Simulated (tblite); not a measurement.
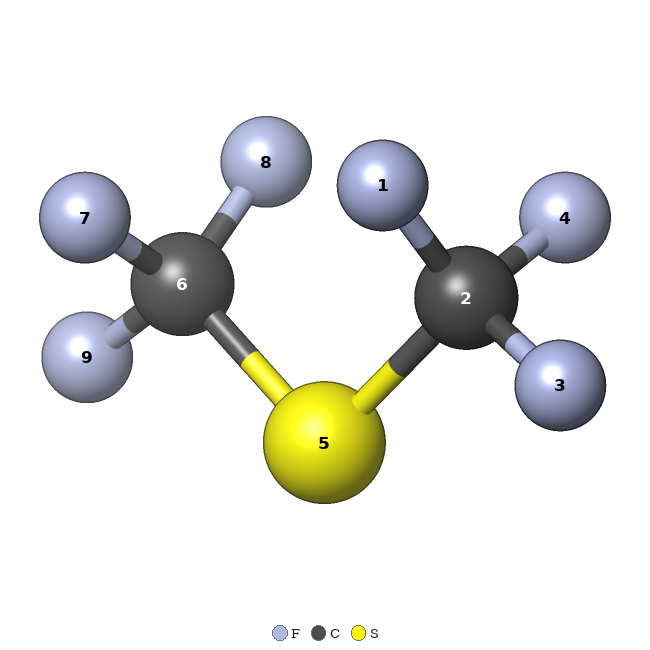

Atoms carry their numbers in the input. Computed geometry: GFN2-xTB optimisation. A GFN2-xTB frequency run at this geometry shows a minimum.

Which atoms are bonded, and how long are the bonds?

```
 bond  length (Å)   order
F1–C2       1.324  single
C2–F3       1.321  single
C2–F4       1.324  single
C2–S5       1.851  single
S5–C6       1.851  single
C6–F7       1.324  single
C6–F8       1.325  single
C6–F9       1.321  single
```

The GFN2-xTB harmonic vibrations run behind this (9 atoms in its input) took 0.24 s on one thread of Arm Neoverse V1, with a peak memory of 0.18 GiB. The host was shared with other jobs.
